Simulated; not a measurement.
# ThP: density-of-states calculation

ThP (2 atoms in the cell), computed with DFT PBE, scalar-relativistic, plane waves, PAW, no spin polarisation.

It belongs to a series of runs on one base structure; here: no spin, no U: the state that is screened. Figures and captions count atoms from 1; the log counts them from 0 in places.

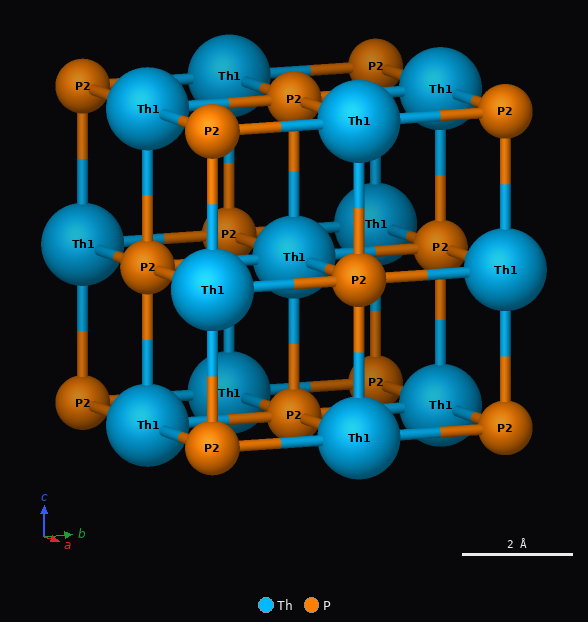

*The input geometry (ball-and-stick view of the cell 4 times as large as that of the calculation, set on its symmetry axes, seen slightly off an axis; atoms are numbered from 1 in the order of the input).*

Near neighbours in the crystal (not all of them lie inside the picture): Th has 6 P at 2.91 Å; P has 6 Th at 2.91 Å.

**Summary**

| quantity | value |
| --- | --- |
| outcome | converged |
| space group (tolerance 0.01 Å) | Fm-3m (225) |
| electrons treated | 17 |
| free energy | −13992.5050 eV |
| Fermi energy | 13.313 eV |
| gap on the k-point mesh | none (metallic) |
| pressure | 1.81 GPa |
| largest force (length of the vector) | under 0.001 eV/Å |
| hardware | 4 threads of Arm Neoverse V1, 24 GiB of memory available, shared host |
| wall time | 0.69 s (CPU time 1.9 s) |
| peak memory | 0.33 GiB |

Spin–orbit coupling is left out, which matters for Th.

**Input**
```yaml
crystal:
  lattice:
    - [0.0, 2.9135002735, 2.9135002735]
    - [2.9135002735, 0.0, 2.9135002735]
    - [2.9135002735, 2.9135002735, 0.0]
  atoms:
    - { symbol: Th, position: [0.5, 0.5, 0.5] }
    - { symbol: P, position: [0.0, 0.0, 0.0] }
basis:
  ecutwfc: 420
  ecutrho_ratio: 4
kpoints:
  mp_grid: { grid: [6, 6, 6] }
hamiltonian:
  xc: pbe
scf:
  occupations: { method: gaussian, width: 0.05 }
  n_extra_bands: 19
output:
  forces: true
  stress: true
  eigenvalues: true
  populations: true
  hubbard: { sites: [{ species: Th, l: f }] }
  dos: { projected: true, de: 0.02 }
  write_density: true
  write_potential: true
  elf: true
  volumetric_format: npy
```

Launch command:
```bash
dft run input.yaml --threads 4 --pin off --max-ram 6144MiB --backend cpu --events-out ev --progress --plain --runs-dir out
```

**Output**
```
Th: projections on atomic orbitals take those of the free atom [Xe 4f14 5d10] 5f0 6s2 6p6 6d2 7s2, of charge +0.00 (hamiltonian.pseudopotentials.projection_atoms); the dataset's partial waves leave at most 9.8e-5 of an orbital's norm unspanned inside its sphere
scf.n_extra_bands = 19 over 9 filled bands (N_el = 17.0): the run solves 28 bands
Engine: dft, aarch64-unknown-linux-gnu
Pseudopotentials: kind: paw
Pseudopotential: Th, paw, valence charge 12, recommended cutoff 420 eV (normal), Th.paw
Pseudopotential: P, paw, valence charge 5, recommended cutoff 420 eV (normal), P.paw
Functional definition: PBE
  parameter kappa = 0.804
  parameter beta = 0.06672455060314922
  exchange = pbe_x(kappa = kappa, mu = beta*pi^2/3)
  correlation = pbe_c(beta = beta)
Crystal: 2 atoms, lattice volume = 49.462 Å³
Basis set: ecut = 420 eV, 941 PW (Γ), exchange–correlation on 60×60×60 points (8 copies of the dense FFT grid, shifted against one another)
Bands: 28, of which v1, the nominal top of the filled ones, is band 9 counted from 1 (8 counted from 0)
Symmetry: 48 space group operations
Space group: Fm-3m (ITA 225), of the structure as read, at distance tolerance 3.7e-5 Å
k-points: 16 of 216
Non-local potential: Th, projectors of the file, l = 0: 3, l = 1: 2, l = 2: 2, l = 3: 3
Non-local potential: P, projectors of the file, l = 0: 2, l = 1: 2, l = 2: 2
PAW form: soft (Blöchl's): semilocal exchange-correlation on the pseudo side does not see the compensation charge
PAW one-centre angular grid: Th, 590 points (default); XC on 64 Gauss nodes
PAW one-centre angular grid: P, 110 points (default); XC on 64 Gauss nodes
Initial density: superposition of atomic densities (neutral atoms: chi_scale 0, normalization atom), corrected by the library's trained network
Initial wavefunctions: pseudopotential atomic-orbital guess
Functional: x = pbe(κ = 0.804, μ = 0.2195149727645171), c = pbe(β = 0.06672455060314922)
SCF iter   1: F=—  HF=-13992.505076 eV  |F-HF|=—  |Δ(HF+E_count)|=         —  Δρ=1.87e-3  dr2=1.13e-3  ethr=1.77e-3  ⟨swp⟩=6.4  Hψ=2427  notcnv=0  defer=53
preconditioner: auto → none  [insulator: Δε(μ)=0.138 eV  Ē_g=16.517 eV  σ=0.050 eV  W_gap=0.87  n_scr=14 (ndim 8)  ℏωp=20.4 eV  f_vac=0.000  D(μ)=0.52/eV (n_scr^D=0)  ε∞_Penn≈2.5]
SCF iter   2: F=—  HF=-13992.504971 eV  |F-HF|=—  |Δ(HF+E_count)|=   1.05e-4  Δρ=8.69e-4  dr2=2.55e-4  ethr=6.62e-6  ⟨swp⟩=2.8  Hψ=739  notcnv=0  defer=108
SCF iter   3: F=—  HF=-13992.505046 eV  |F-HF|=—  |Δ(HF+E_count)|=   7.53e-5  Δρ=1.81e-4  dr2=5.99e-6  ethr=1.50e-6  ⟨swp⟩=2.2  Hψ=354  notcnv=0  defer=108
SCF iter   4: F=—  HF=-13992.505046 eV  |F-HF|=—  |Δ(HF+E_count)|=   1.12e-7  Δρ=4.97e-5  dr2=7.96e-7  ethr=3.52e-8  ⟨swp⟩=2.5  Hψ=402  notcnv=0  defer=108
iter 5 did not close the SCF: its close was put off for the readings that it lacked (scf_convergence_deferred on its scf_iter line)
SCF iter   5: F=-13992.505046 eV  HF=-13992.505046 eV  |F-HF|=1.49e-8  |Δ(HF+E_count)|=   3.07e-8  Δρ=7.32e-6  dr2=2.40e-8  ethr=4.68e-9  ⟨swp⟩=2.7  Hψ=404  notcnv=0  defer=108
SCF iter   6: F=-13992.505046 eV  HF=-13992.505046 eV  |F-HF|=1.09e-9  |Δ(HF+E_count)|=   6.71e-9  Δρ=1.90e-6  dr2=1.71e-9  ethr=1.41e-10  ⟨swp⟩=13.9  Hψ=3515  notcnv=0
SCF 1 converged in 6 iterations: F = -13992.505046 eV  dr2 = 1.71e-9
  greatest PAW one-centre occupation: 0.978 electrons in one spin orbital (limit 2), on the Th atom at site 0 (counted from 0), in its partial waves of l = 0
SCF converged after 6 iterations
Free energy (F): -13992.505046 eV
Harris-Foulkes:  -13992.505046 eV  (|F-HF|=1.09e-9)
Internal energy: -13992.504397 eV  (E = F + TS)
E sigma→0 (E₀):  -13992.504721 eV
Entropy (-TS):   -0.000650 eV (-0.325 meV/atom)
Fermi energy:    13.313289 eV
--- Per-component energies (eV) ---
  E_band       = 1.281265
  E_kinetic    = 297.161452
  E_local      = -392.951108  (includes V_loc(G=0)·N_el)
  E_nonlocal   = 192.724338
  E_hartree    = 99.112410
  E_xc         = -451.525265
  E_vxc        = -239.807746  (∫ρ·V_xc dr)
  E_paw        = -12618.057933  (= ΣΔE_a)
  E_vpaw       = -54.069798  (= ΣTr[D̂ρ^β])
  E_aug_tail   = 0.000003  (compensation charges beyond the density's cutoff)
  E_ewald      = -1118.968293
  E_smearing   = -0.000650  (= −TS)
  E_closure    = -0.000000  (closes the sum)
  Σ components = -13992.505046   (vs F -13992.505046, Δ=0.00e0)
--- Forces (eV/Å), atoms counted from 1 ---
  atom   1  Th     0.00000000    -0.00000000     0.00000000
  atom   2  P     -0.00000000     0.00000000    -0.00000000
  max |Σ_I F_I| component: 1.79e-29 eV/Å
--- Stress (GPa, compression-positive) ---
        1.805623       0.000000       0.000000
        0.000000       1.805623       0.000000
        0.000000      -0.000000       1.805623
  P = ⅓ Tr σ = 1.8056 GPa (18.056 kbar)
--- Band table (eV; the first three rows and the last of 16) ---
  k-point 0: bands = ["-26.3597", "-4.0528", "-4.0528", "-4.0528", "2.1116", "11.5113", "11.5113", "11.5113", "13.3526", "13.3526", "13.3526", "14.4237", "14.4767", "14.4767", "15.9573", "15.9573", "15.9573", "16.1058", "17.4757", "17.4757", "17.4757", "22.2357", "28.0447", "28.0447", "28.0447", "31.4506", "31.4506", "31.4506"]
  k-point 1: bands = ["-26.3491", "-4.3580", "-4.0734", "-4.0734", "2.6573", "10.3956", "10.8693", "10.8693", "13.2138", "13.7176", "13.7176", "15.0070", "15.0070", "15.0999", "15.9670", "16.0906", "16.0906", "16.8559", "18.0339", "18.1260", "18.1260", "23.0371", "25.6654", "26.5346", "26.5346", "30.4674", "30.4674", "31.7259"]
  k-point 2: bands = ["-26.3279", "-4.8744", "-4.1140", "-4.1140", "3.7678", "8.7716", "10.0493", "10.0493", "13.6161", "14.4351", "14.4351", "15.4246", "15.4246", "15.6792", "15.9865", "16.5399", "16.5399", "17.2740", "19.2974", "20.1464", "20.1464", "23.2137", "23.7865", "23.7865", "25.8630", "27.7664", "27.7664", "30.5694"]
  k-point 15: bands = ["-26.3037", "-4.7226", "-4.4884", "-4.4296", "3.1281", "10.0517", "10.8733", "11.1157", "12.8515", "14.5626", "15.2486", "15.3793", "15.4152", "15.7593", "15.7759", "16.9945", "17.2480", "17.6602", "18.4846", "18.8160", "20.9578", "23.1564", "24.0403", "25.1913", "25.7504", "25.9179", "27.7742", "30.6754"]
--- Löwdin populations: 2 sites ---
  site symbol       q [e]
     0     Th     11.7922
     1      P      5.1506
  spilling = 0.003370 (of n_electrons = 17.000000)
--- Occupation matrices: 1 shell (Löwdin-built; ε = 2.00e-2, provisional) ---
  Th0 f_5F: site group Oh (m-3m)
  Th0 f_5F -      Tr n = 0.2888  λ = 0.025 0.029 0.029 0.029 0.058 0.058 0.058  [4× z(x2-y2) 0.25 (T2u 0.75) T2u(0.75) | 3× z3 0.33 (T1u 1.00) T1u(1.00)]
  Tr n, λ and their labels are of the run-group-symmetrised matrices; stabiliser: 96 of 96 elements of G0×{1,Θ} (closed), max defect 2.6e-16 at τ = 4.2e-3
```

**File populations.tsv**
```
# site	symbol	l	j	q
# orbitals = lowdin
# n_electrons = 17.000000
# spilling = 0.003370
# projection_atom_Th: [Xe 4f14 5d10] 5f0 6s2 6p6 6d2 7s2
0	Th	0_6S	-	1.941784
0	Th	0_7S	-	0.500218
0	Th	1_6P	-	5.963322
0	Th	2_6D	-	2.809308
0	Th	3_5F	-	0.577520
1	P	0_3S	-	1.394932
1	P	1_3P	-	3.755621
```

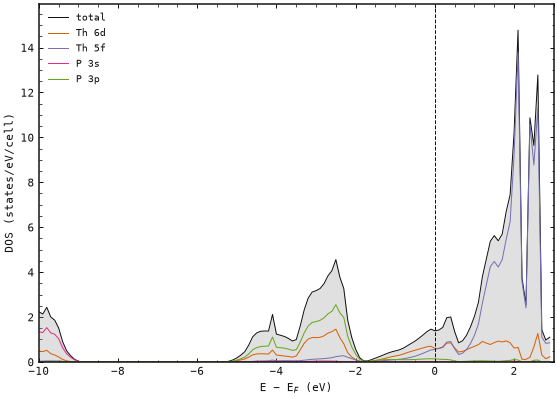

*Density of states (projected on Löwdin-orthogonalised atomic shells), with energies from the Fermi level.*

There are states at the Fermi level: a metal at this level of theory.

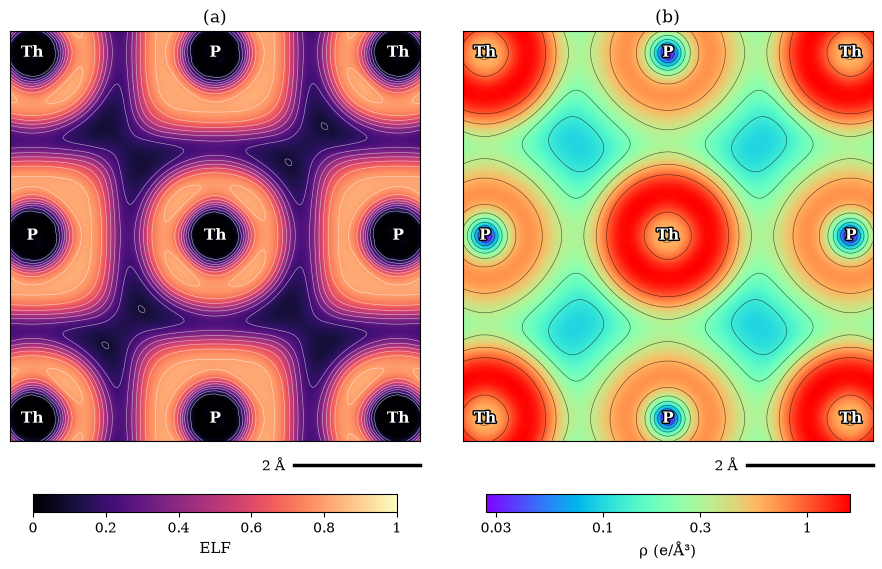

*(a) electron localisation function; (b) valence charge density (pseudo) on the (100) plane of the conventional cell.*

Atoms in the plane: Th and P. Th–P (2.91 Å): the density is about 0.3 e/Å³ at the midpoint; the ELF peaks at about 0.80 in the valence shell of P, 0.9 Å from its nucleus, and drops to about 0.25 between the two atoms; no shared pair; the contact is polar. Away from the nuclei the density in this plane falls to 0.1 e/Å³ at its lowest. The strong features right at Th lie inside the PAW spheres (semicore, d or f shells) and say nothing about bonding. The fields are those of the smooth PAW valence density.

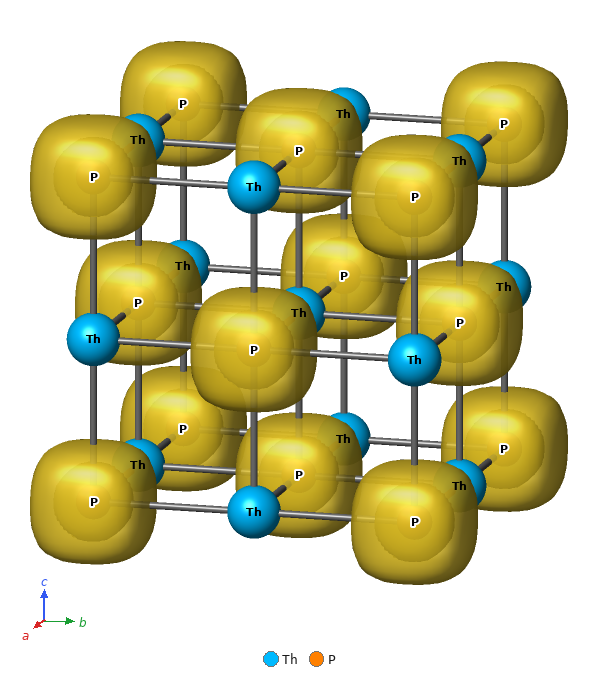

*Isosurface of the ELF at 0.75 (yellow), seen slightly off an axis. Only the valence region is drawn (cores and ρ < 0.01 e/Å³ removed). Sticks mark near contacts. The outline is the cell set on symmetry axes.*

Along the contacts the grid gives the following. Th–P (2.91 Å): the ELF peaks at about 0.80 in the valence shell of P, 0.9 Å from its nucleus, and drops to about 0.25 between the two atoms (no shared pair; the contact is polar).
